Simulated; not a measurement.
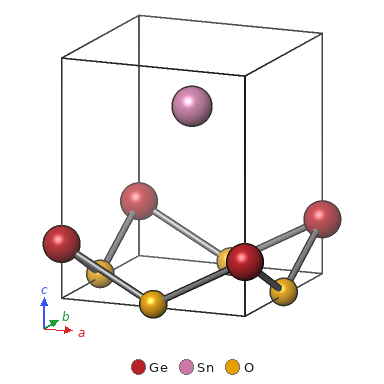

System: SnGeO₂, space group P4mm (No. 99) (cell built by us, not taken from a database). The picture shows the cell.

Structure:
```yaml
crystal:
  lattice:
    - [3.67202, 0.00000, 0.00000]
    - [0.00000, 3.67202, 0.00000]
    - [0.00000, 0.00000, 4.55715]
  atoms:
    - { symbol: Ge, position: [0.00000, 0.00000, 0.22623] }
    - { symbol: Sn, position: [0.50000, 0.50000, 0.74812] }
    - { symbol: O, position: [0.50000, 0.00000, 0.01282] }
    - { symbol: O, position: [0.00000, 0.50000, 0.01282] }
```

How it was computed, with an electronic-structure code: Born effective charges by linear response at the zone centre, in units of the proton charge, Cartesian axes of the given cell; DFT, r2SCAN, plane waves, PAW. Level: r2SCAN, no spin polarisation.

- periodic directions: 3
- potentials: PAW
- wave cutoff: 500 eV
- k mesh: 6×6×6

Describe the result: the mean Born effective charge of each atom. The cases: Ge; Sn; O 1; O 2.

The largest in size is that of Ge, 3.15 e, and the charges add up to 0.00 e. Ge is the most anisotropic: its diagonal components run from 2.38 to 3.54 e. The Born charge xx, in e, is 3.536 for Ge, 3.008 for Sn, −3.610 for O 1 and −2.935 for O 2. The Born charge zz, in e, is 2.377 for Ge, 3.326 for Sn, −2.851 for O 1 and −2.851 for O 2.

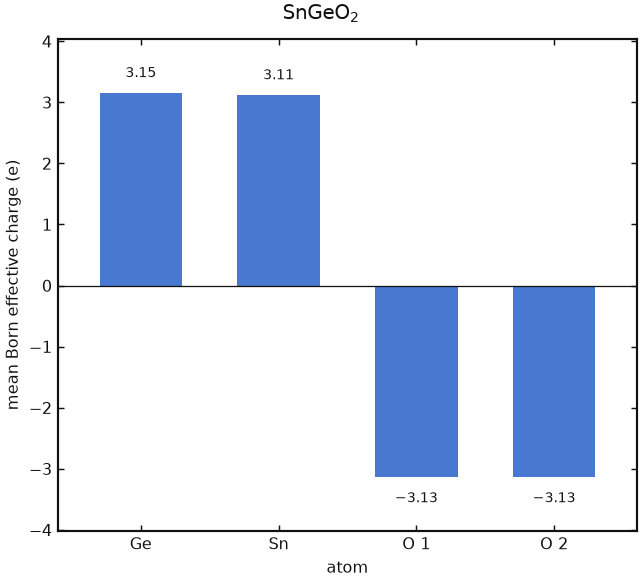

Run time: the run behind this (4 atoms in its input) took 75 s on 2 threads of AMD EPYC 7R13 (Zen 3), with a peak memory of 1.3 GiB. Launch command: `dft run input.yaml --threads 2 --pin off --max-ram 29491MiB --backend cpu --events-out ev --progress --plain --runs-dir out`. The host was shared, and the program was a development build.
